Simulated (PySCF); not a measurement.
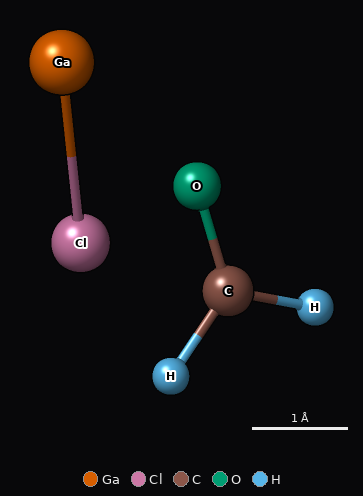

**Figure 1.** The structure (ball-and-stick view, seen at an oblique angle). Sticks mark near contacts. Bond lengths as drawn: Cl–Ga 2.31 Å, C–H 1.11 Å and C–O 1.21 Å.

# Interaction-energy calculation, with input and output: CH₂ClGaO

- system: CH₂ClGaO, SMILES [Cl][Ga].C=O
- method: PBE0-D3(BJ)/def2-TZVPD interaction energy, counterpoise and uncorrected, gas phase (PySCF 2.14.0)

The geometry comes from this level: PBE0-D3(BJ)/def2-SVPD.

### The input
```
{"job": {"kind": "inter", "xc": "PBE0", "basis": "def2-TZVPD", "disp": "d3bj"}, "charge": 0, "multiplicity": 1, "parts": [{"atoms": "0-1", "charge": 0, "multiplicity": 1}, {"atoms": "2-5", "charge": 0, "multiplicity": 1}]}
Ga     0.597051    -0.803331    -0.871151
Cl     0.060698     0.500593     0.956132
C     -0.090862    -2.491164     1.855283
O      0.237014    -2.813116     0.738424
H      0.657489    -2.356074     2.665709
H     -1.154907    -2.323084     2.127614
```

The first line tells a small driver script what to run in PySCF; the rest is the geometry in Å.

Run on 1 CPU thread, shared host.

Launched with:
```bash
OMP_NUM_THREADS=1 python <driver script> task.json out
```

### Log
```
part 1, own basis, geometry of the cluster
coarse grid: 13736 points
cycle   1  E = -2384.6543866501  dE = -5.260e-01  |g| = 7.004e-01  |ddm| = 9.779e-01
cycle   2  E = -2384.5045002495  dE =  1.499e-01  |g| = 1.122e+00  |ddm| = 1.232e+00
cycle   3  E = -2384.7243841399  dE = -2.199e-01  |g| = 1.087e-01  |ddm| = 8.148e-01
cycle   4  E = -2384.7267608087  dE = -2.377e-03  |g| = 3.645e-02  |ddm| = 1.168e-01
cycle   5  E = -2384.7270914957  dE = -3.307e-04  |g| = 1.876e-03  |ddm| = 3.092e-02
cycle   6  E = -2384.7270927518  dE = -1.256e-06  |g| = 1.111e-03  |ddm| = 4.019e-03
final grid: 25040 points
cycle   7  E = -2384.7270510112  dE =  7.968e-08  |g| = 1.367e-03  |ddm| = 1.945e-03
cycle   8  E = -2384.7270507037  dE =  3.075e-07  |g| = 1.929e-03  |ddm| = 2.262e-03
cycle   9  E = -2384.7270514506  dE = -7.470e-07  |g| = 1.612e-04  |ddm| = 1.311e-03
cycle  10  E = -2384.7270514555  dE = -4.931e-09  |g| = 1.292e-05  |ddm| = 1.029e-04
[... 45 cycles left out ...]
cycle   1  E = -2384.7273885651  dE = -3.368e-04  |g| = 1.202e-03  |ddm| = 3.636e-01
cycle   2  E = -2384.7273888887  dE = -3.235e-07  |g| = 1.111e-03  |ddm| = 1.569e-02
cycle   3  E = -2384.7273889806  dE = -9.191e-08  |g| = 2.211e-04  |ddm| = 9.468e-04
cycle   4  E = -2384.7273889846  dE = -4.003e-09  |g| = 2.891e-05  |ddm| = 5.374e-04
cycle   5  E = -2384.7273889847  dE = -1.605e-10  |g| = 1.030e-05  |ddm| = 3.903e-05
converged SCF energy = -2384.7273889847

part 2 in the basis of the cluster
final grid: 58200 points
cycle   1  E = -114.4193313072  dE = -4.182e-05  |g| = 3.287e-04  |ddm| = 2.040e-01
cycle   2  E = -114.4193313656  dE = -5.844e-08  |g| = 6.125e-05  |ddm| = 5.809e-03
cycle   3  E = -114.4193313644  dE =  1.256e-09  |g| = 1.091e-04  |ddm| = 2.780e-04
cycle   4  E = -114.4193313665  dE = -2.110e-09  |g| = 1.316e-05  |ddm| = 5.115e-05
cycle   5  E = -114.4193313665  dE = -3.519e-11  |g| = 1.728e-06  |ddm| = 8.519e-06
converged SCF energy = -114.4193313665

Interaction energy (kcal/mol)
  counterpoise       -5.905
  uncorrected        -6.142
  dispersion part    -1.678
  deformation         0.954
  binding            -4.951

Decomposition of the uncorrected value (kcal/mol)
  electrostatic     -14.551
  Pauli              18.703
  orbital            -8.617
  dispersion         -1.678

Charge of each part in the cluster: -0.040 0.040
```

### Summary

- outcome: converged
- total energy: −2499.158210 hartree
- interaction energy, counterpoise-corrected: −5.90 kcal/mol
- HOMO: −7.17 eV
- LUMO: −2.11 eV
- dipole moment: 1.96 D
- wall time: 17 s
- peak memory: 0.68 GiB

Hardware used: one thread of Arm Neoverse V1. The machine was shared with other jobs.
